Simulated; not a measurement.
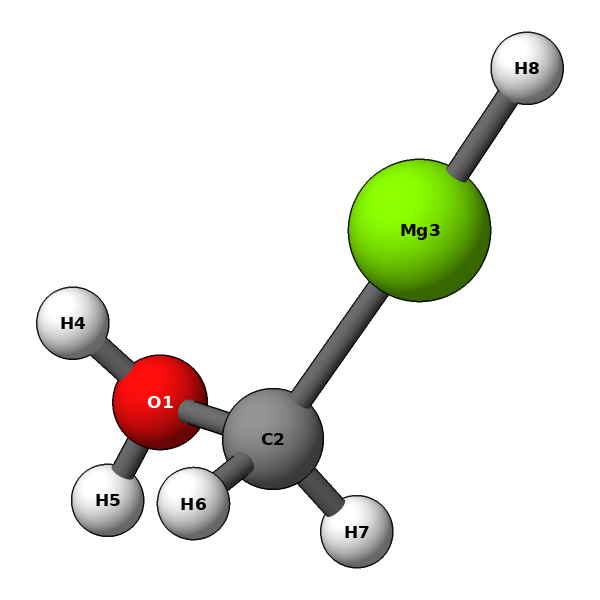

The questions are on Mulliken charges. The species has charge +1 and is a spin singlet. The computed structure is the end point of a PBE-D4/def2-SVP optimisation. No frequency run is at hand to confirm it as a minimum. Method: RKS PBE-D4/def2-SVP.

Question: Which atom carries the highest charge (most positive or least negative)?

Answer: Mg3 (0.42 e).

Question: And the lowest?

Answer: C2 (−0.24 e).

Give the Mulliken charges atom by atom.

```
atom  value (e)
  O1      −0.05
  C2      −0.24
 Mg3       0.42
  H4       0.27
  H5       0.27
  H6       0.12
  H7       0.13
  H8       0.09
```

Mulliken values depend strongly on the basis set and can even reverse the polarity of a bond.

Run time: the run behind this (8 atoms in its input) took 20 s of wall time on 2 threads of Arm Neoverse V1. The host was shared with other jobs. The program was a development build.
